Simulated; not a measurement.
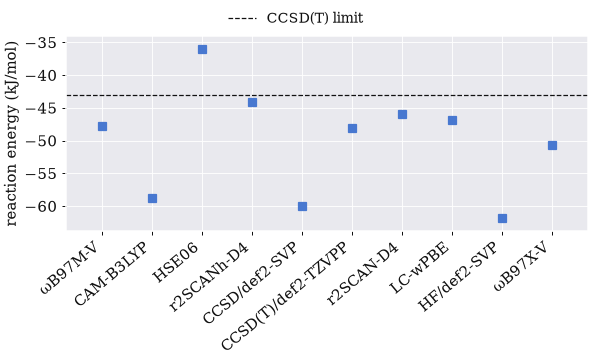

Electronic reaction energy of GaSi₂H₇ ([SiH3][SiH2][GaH2]) + H₂O (O) → GaH₃O ([OH][GaH2]) + Si₂H₆ ([SiH3][SiH3]) (SMILES in brackets) at several levels (functionals in def2-TZVPP unless a basis is named), isolated molecules at PBE0-D4 triple-zeta geometries, minima by their frequencies, no zero-point or thermal terms. The line is frozen-core CCSD(T) at the basis limit (MP2 extrapolated from triple and quadruple zeta, plus CCSD(T) less MP2 in a smaller set). No dispersion term is added to CAM-B3LYP, HSE06 and LC-wPBE. The distance of CCSD/def2-SVP, CCSD(T)/def2-TZVPP and HF/def2-SVP to the limit includes basis error. The limit lies 5.0 kJ/mol from CCSD(T)/def2-TZVPP, so the line itself is uncertain by a part of that.

**What range do the values span, the line included?**

From −61.8 kJ/mol (HF/def2-SVP) to −36.1 kJ/mol (HSE06).

**Give the values.**

| level | kJ/mol | less CCSD(T) limit |
| --- | --- | --- |
| ωB97M-V | −47.8 | −4.7 |
| CAM-B3LYP | −58.7 | −15.7 |
| HSE06 | −36.1 | 7.0 |
| r2SCANh-D4 | −44.0 | −1.0 |
| CCSD/def2-SVP | −60.0 | −17.0 |
| CCSD(T)/def2-TZVPP | −48.1 | −5.0 |
| r2SCAN-D4 | −45.9 | −2.9 |
| LC-wPBE | −46.9 | −3.9 |
| HF/def2-SVP | −61.8 | −18.7 |
| ωB97X-V | −50.7 | −7.7 |
| CCSD(T) limit | −43.0 | 0.0 |

Caveats: no scalar relativity up to krypton; outer-core shells are correlated without core-valence functions, which makes the correlated values less sure.
